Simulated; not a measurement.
# C$_{8}$H$_{16}$O: what the fields show

```yaml
atoms:
  - { symbol: C, position_ang: [-1.8820, -2.8825, -1.8313] }
  - { symbol: C, position_ang: [-0.7258, -2.1227, -1.2052] }
  - { symbol: C, position_ang: [-1.0747, -0.6825, -0.8685] }
  - { symbol: C, position_ang: [0.0751, 0.0850, -0.2376] }
  - { symbol: C, position_ang: [-0.2867, 1.5230, 0.0981] }
  - { symbol: C, position_ang: [0.8581, 2.3631, 0.6490] }
  - { symbol: C, position_ang: [1.3729, 1.9206, 2.0160] }
  - { symbol: C, position_ang: [2.2580, 0.7102, 1.9882] }
  - { symbol: O, position_ang: [2.2368, -0.1807, 2.7925] }
  - { symbol: H, position_ang: [-1.6067, -3.9135, -2.0647] }
  - { symbol: H, position_ang: [-2.2089, -2.4074, -2.7607] }
  - { symbol: H, position_ang: [-2.7433, -2.9132, -1.1579] }
  - { symbol: H, position_ang: [0.1344, -2.1350, -1.8847] }
  - { symbol: H, position_ang: [-0.3973, -2.6353, -0.2940] }
  - { symbol: H, position_ang: [-1.9356, -0.6681, -0.1883] }
  - { symbol: H, position_ang: [-1.4019, -0.1650, -1.7793] }
  - { symbol: H, position_ang: [0.9340, 0.0762, -0.9210] }
  - { symbol: H, position_ang: [0.3967, -0.4467, 0.6646] }
  - { symbol: H, position_ang: [-0.6702, 2.0098, -0.8058] }
  - { symbol: H, position_ang: [-1.1148, 1.5295, 0.8177] }
  - { symbol: H, position_ang: [0.5284, 3.4029, 0.7258] }
  - { symbol: H, position_ang: [1.6905, 2.3640, -0.0664] }
  - { symbol: H, position_ang: [2.0031, 2.7204, 2.4302] }
  - { symbol: H, position_ang: [0.5620, 1.7495, 2.7287] }
  - { symbol: H, position_ang: [2.9980, 0.6983, 1.1547] }
```

Geometry: PBE0-D4/def2-TZVP.

Method: RKS PBE0-D4/def2-TZVPP.

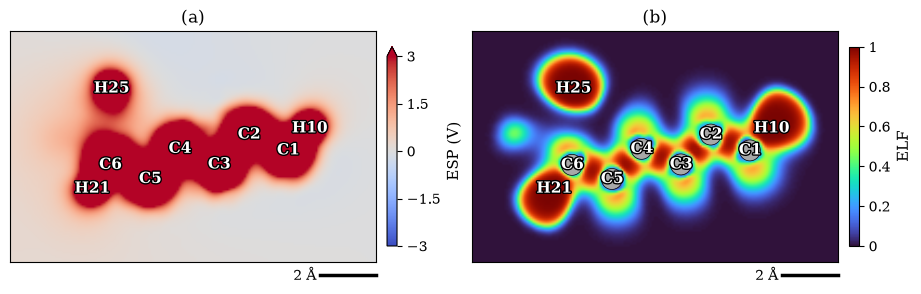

Figure 1. (a) molecular electrostatic potential; (b) ELF on the plane of atoms C2, C3 and C4. Grey discs cover the atomic cores in the ELF map.

What does the map show?

Answer.
- Atoms in the plane: C and H.
- C–C (1.52 Å): the ELF peaks at about 0.95 between the atoms: a covalent bond.
- C–H (1.09 Å): the ELF climbs to about 1 towards the hydrogen, as it does in any bond to H (a covalent bond by its length).
- The potential has no marked negative region in this plane.

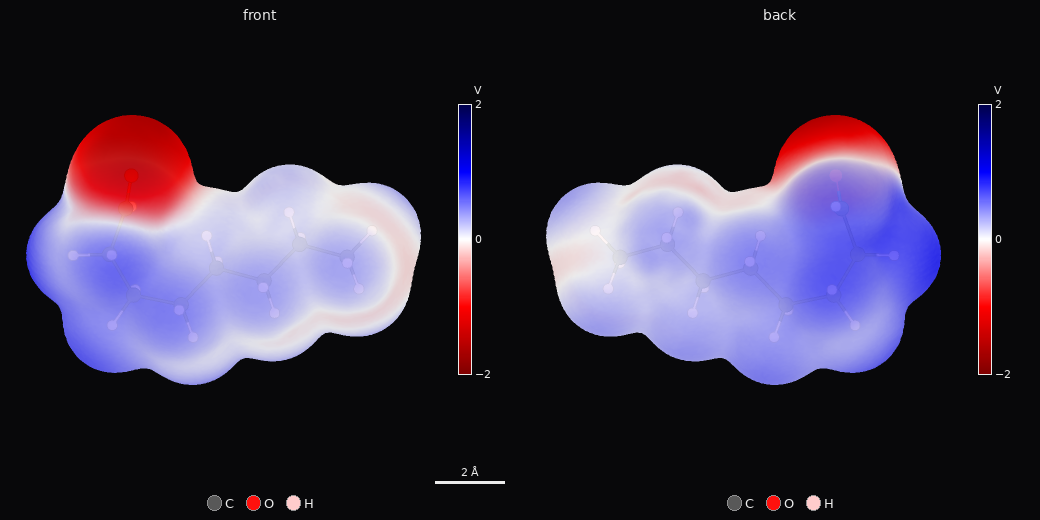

Figure 2. The molecular electrostatic potential painted on the density surface at 0.001 e/bohr³, seen from the front and from behind; the colour scale runs from red (negative) to blue (positive).

Where is the surface potential most negative and most positive?

Answer. The most negative region (about −1.5 V, or −35 kcal/mol for a unit charge) lies over O9, the most positive (about +0.8 V, or +18 kcal/mol for a unit charge) over H23. O9 is a likely acceptor of a hydrogen bond.

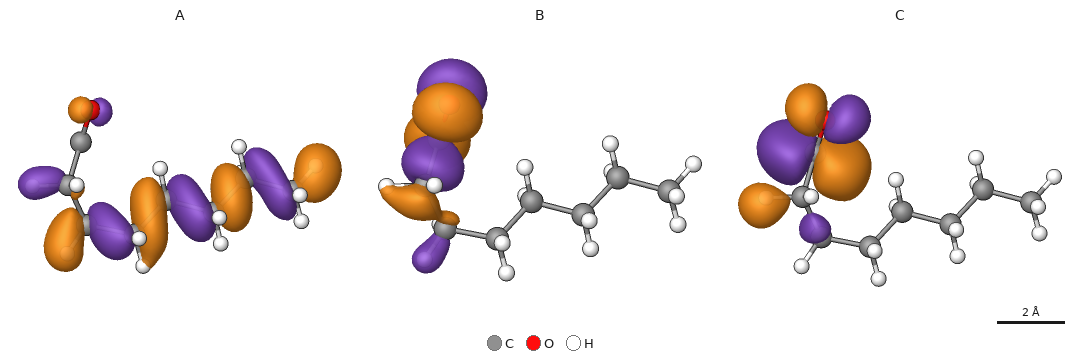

Figure 3. Three frontier orbitals at ±0.1 Å⁻³ᐟ² (orange and purple are the two phases), in no order.

Which picture is the HOMO−1, the HOMO and the LUMO?

Answer. A is the HOMO−1 (−8.85 eV). By Hirshfeld shares it lies mainly on C3 (about 15 %), C4 (about 15 %), C2 (about 15 %), C5 (about 15 %), C1 (about 10 %) and C6 (about 10 %). B is the HOMO (−7.29 eV). It lies mainly on O9 (about 60 %), C8 (about 15 %), C7 (about 10 %) and H25 (about 10 %). C is the LUMO (−0.61 eV). By Hirshfeld shares it lies mainly on C8 (about 45 %), O9 (about 30 %) and C7 (about 5 %); π-antibonding (π*) across C8–O9.

What is the HOMO–LUMO gap?

Answer. 6.68 eV between the orbital energies.

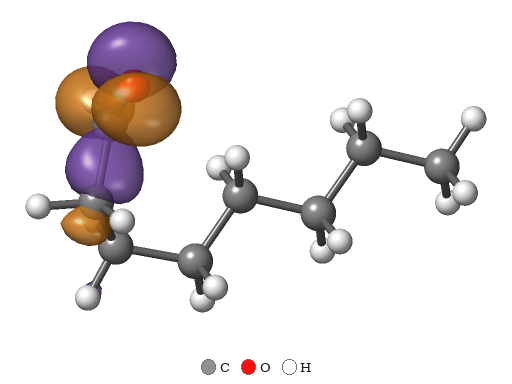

Figure 4. The HOMO at ±0.15 Å⁻³ᐟ² (orange and purple are the two phases), seen at a tilt.

Describe this orbital and give its energy.

Answer. By Hirshfeld shares it lies mainly on O9 (about 60 %), C8 (about 15 %), C7 (about 10 %) and H25 (about 10 %). Its energy is −7.29 eV.

Timing: the PBE0-D4/def2-TZVPP single point behind this (25 atoms in its input) took 4 s (wall time) on one NVIDIA H100 GPU, with 4 threads of AMD EPYC 7R13. Command: `dft run in.yaml --threads 4 --pin off --events-out ev --progress --plain --max-ram 41984MiB --backend cuda --devices 0, --max-vram 37GiB`. The host and GPU were shared, and the program was a development build.
